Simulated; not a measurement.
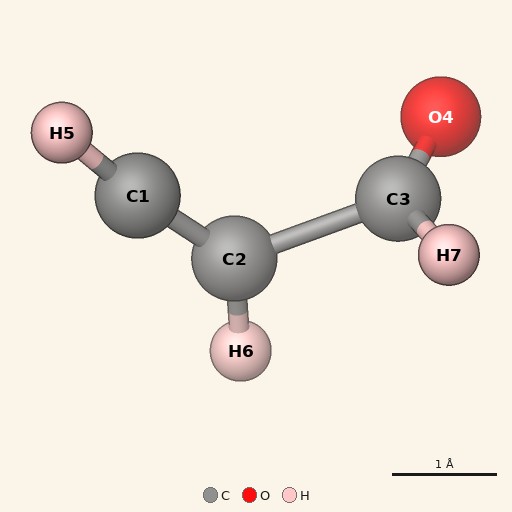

Orthographic view. Atoms fade into the background with distance from the viewer. The species has charge +1 and is a spin singlet. The geometry was computed by an optimisation with PBE-D4/def2-SVP. No frequency run is at hand to confirm it as a minimum.

Write a Z-matrix (Å, degrees) in the order of the atom numbers, with these reference atoms: 2 to 1; 3 to 2, 1; 4 to 3, 2, 1; 5 to 1, 3, 4; 6 to 2, 1, 3; 7 to 3, 4, 2.

```
C  
C    1   1.258
C    2   1.699   1   118.6
O    3   1.170   2   119.3   1   -89.8
H    1   1.095   3   138.1   4   -75.5
H    2   1.109   1   134.7   3  -179.9
H    3   1.120   4   131.5   2   175.4
```

The calculation behind this (7 atoms in its input) took 8.5 s of wall time on 2 threads of Intel Xeon 6975P-C. The host was shared, and the program was a development build.
